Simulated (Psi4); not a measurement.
# BH3S2 (SMILES SBS): DLPNO-MP2/def2-TZVPD (density fitting, density fitting for correlation, pno convergence normal, sweep point 2)

Aim: the energy change on altering one bond length of BH3S2 at DLPNO-MP2/def2-TZVPD (density fitting, density fitting for correlation, pno convergence normal, sweep point 2), from 2 runs. 

The results are computed with Psi4 1.11.

## Step 1: The system as given

BH3S2 has 6 atoms, charge 0, and is taken as a singlet. As SMILES, `SBS`. The coordinates come from a PBE0-D4/def2-TZVP relaxation. This is one conformer, not always the lowest.

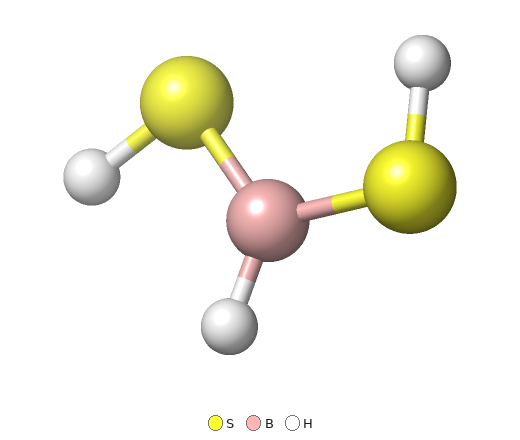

Viewed from a chosen angle; sulfur yellow, boron pink, hydrogen white.

## Step 2: The energy at DLPNO-MP2/def2-TZVPD (density fitting, density fitting for correlation, pno convergence normal, sweep point 2)

Contents of bh3s2.inp:

```
memory 1600 mb

molecule {
  0 1
  S     -1.54938645    -1.14366225    -2.86576967
  B      0.17272097    -0.85717977     0.01681856
  S      0.62946777     2.10666668     1.56809474
  H     -2.16487025     1.30032055    -3.20232989
  H      1.01194834    -2.76315754     0.86454970
  H      1.97967709     1.23606986     3.53152018
  units au
  symmetry c1
}

set reference rhf
set puream true
set scf_type df
set num_frozen_docc 11
set pno_convergence normal

energy_value, wavefunction = energy('dlpno-mp2/def2-TZVPD', return_wfn=True)
```

Run with:

```console
$ psi4 -i bh3s2.inp -o bh3s2.out -n 1
```

bh3s2.out:

```text
[...]
  Running in c1 symmetry.
[...]
  Nuclear repulsion =  119.768715328681608
[...]
  Multiplicity = 1
[...]
  Nalpha       = 20
  Nbeta        = 20
[...]
    Number of basis functions: 156
[...]
   @DF-RHF iter   1:  -821.51819953805887   -3.95431e-01   2.14813e-03 ADIIS/DIIS
[...]
    Orbital Energies [Eh]
    ---------------------
    Doubly Occupied:
       1A    -91.962956     2A    -91.960987     3A     -8.969939
       4A     -8.967892     5A     -7.653553     6A     -6.651368
       7A     -6.650548     8A     -6.650125     9A     -6.649331
      10A     -6.648419    11A     -6.648032    12A     -1.017696
      13A     -0.968760    14A     -0.677712    15A     -0.599476
      16A     -0.542832    17A     -0.469095    18A     -0.456036
      19A     -0.437031    20A     -0.374882
[...]
  @DF-RHF Final Energy:  -821.58084693099954
   => Energetics <=
    Nuclear Repulsion Energy =            119.7687153286816084
    One-Electron Energy =               -1372.7857862821297203
    Two-Electron Energy =                 431.4362240224486982
    Total Energy =                       -821.5808469309995417
[...]
 Multipole Moments:
 ------------------------------------------------------------------------------------
     Multipole            Electronic (a.u.)      Nuclear  (a.u.)        Total (a.u.)
 ------------------------------------------------------------------------------------
 L = 1.  Multiply by 2.5417464519 to convert [e a0] to [Debye]
 Dipole X            :         -0.4981923            0.6561935            0.1580012
 Dipole Y            :          0.0231779            0.0595063            0.0826842
 Dipole Z            :         -0.8057419            1.0857936            0.2800517
 Magnitude           :                                                    0.3320091
[...]
  @LMP2 iter   4:  -0.446915927253 -4.373e-07  2.789e-07
[...]
```

Wall time 6.3 s (1 thread of Intel Xeon Platinum 8488C (Sapphire Rapids), shared host); peak memory 0.45 GiB.

## Step 3: The distorted shape, same level

Contents of input.inp:

```
memory 1600 MB

molecule system {
  0 1
  S     -2.62957469    -0.44717156    -4.43654026
  B     -0.90746727    -0.16068908    -1.55395203
  S     -0.45072047     2.80315737    -0.00267585
  H     -3.24505849     1.99681123    -4.77310048
  H     -0.06823990    -2.06666685    -0.70622089
  H      1.97967709     1.23606986     3.53152018
  units au
  symmetry c1
}

set globals {
  basis def2-TZVPD
  puream true
  scf_type df
  num_frozen_docc 11
  pno_convergence normal
}

E, wfn = energy('dlpno-mp2', return_wfn=True)
```

Run with:

```console
$ psi4 -i input.inp -o input.out -n 1
```

input.out:

```text
[...]
  Running in c1 symmetry.
[...]
  Nuclear repulsion =  116.251899932580756
[...]
  Multiplicity = 1
[...]
  Nalpha       = 20
  Nbeta        = 20
[...]
    Number of basis functions: 156
[...]
   @DF-RHF iter   1:  -821.28478376844419   -5.47414e-01   2.50314e-03 ADIIS/DIIS
[...]
    Orbital Energies [Eh]
    ---------------------
    Doubly Occupied:
       1A    -92.004454     2A    -91.968190     3A     -9.004884
       4A     -8.974937     5A     -7.658394     6A     -6.685231
       7A     -6.684573     8A     -6.683904     9A     -6.656303
      10A     -6.655428    11A     -6.654979    12A     -1.013659
      13A     -0.943190    14A     -0.674144    15A     -0.555753
      16A     -0.524494    17A     -0.462348    18A     -0.443599
      19A     -0.381361    20A     -0.381355
[...]
  @DF-RHF Final Energy:  -821.42262939101386
   => Energetics <=
    Nuclear Repulsion Energy =            116.2518999325807556
    One-Electron Energy =               -1365.3266941856804806
    Two-Electron Energy =                 427.6521648620858400
    Total Energy =                       -821.4226293910139702
[...]
 Multipole Moments:
 ------------------------------------------------------------------------------------
     Multipole            Electronic (a.u.)      Nuclear  (a.u.)        Total (a.u.)
 ------------------------------------------------------------------------------------
 L = 1.  Multiply by 2.5417464519 to convert [e a0] to [Debye]
 Dipole X            :         -1.1499067            1.1779392            0.0280325
 Dipole Y            :          0.3108194           -0.2769083            0.0339111
 Dipole Z            :         -1.7894717            1.8444973            0.0550256
 Magnitude           :                                                    0.0704528
[...]
  @LMP2 iter   5:  -0.469734053840 -1.032e-07  1.855e-07
[...]
```

It took 7.5 s on 1 thread of Intel Xeon Platinum 8488C (Sapphire Rapids), shared host; peak memory 0.45 GiB.

## Step 4: Outcome

Level: DLPNO-MP2/def2-TZVPD (density fitting, density fitting for correlation, pno convergence normal, sweep point 2), 11 core orbitals frozen.

```
                                                         quantity          value
                                        first shape: total energy  -822.02776 Eh
                 first shape: HOMO energy (Hartree–Fock orbitals)      -10.20 eV
                 first shape: LUMO energy (Hartree–Fock orbitals)        1.04 eV
               first shape: HOMO–LUMO gap (Hartree–Fock orbitals)       11.24 eV
        first shape: correlation energy (11 core orbitals frozen)     -446.9 mEh
                                    distorted shape: total energy  -821.89236 Eh
             distorted shape: HOMO energy (Hartree–Fock orbitals)      -10.38 eV
             distorted shape: LUMO energy (Hartree–Fock orbitals)       -1.42 eV
           distorted shape: HOMO–LUMO gap (Hartree–Fock orbitals)        8.96 eV
    distorted shape: correlation energy (11 core orbitals frozen)     -469.7 mEh
energy change with the S3–H6 bond stretched from 1.342 to 2.417 Å       3.684 eV
```

**Reading.** One bond (distorted shape) is far stretched, which a spin-restricted single reference describes badly; perturbation theory on it can break down and give far too much correlation. With the S3–H6 bond stretched from 1.342 to 2.417 Å the energy rises by 3.68 eV (355 kJ/mol). The first shape isn't relaxed at this level, so the change isn't measured from a minimum. A restricted reference can't describe the breaking bond well at this length.
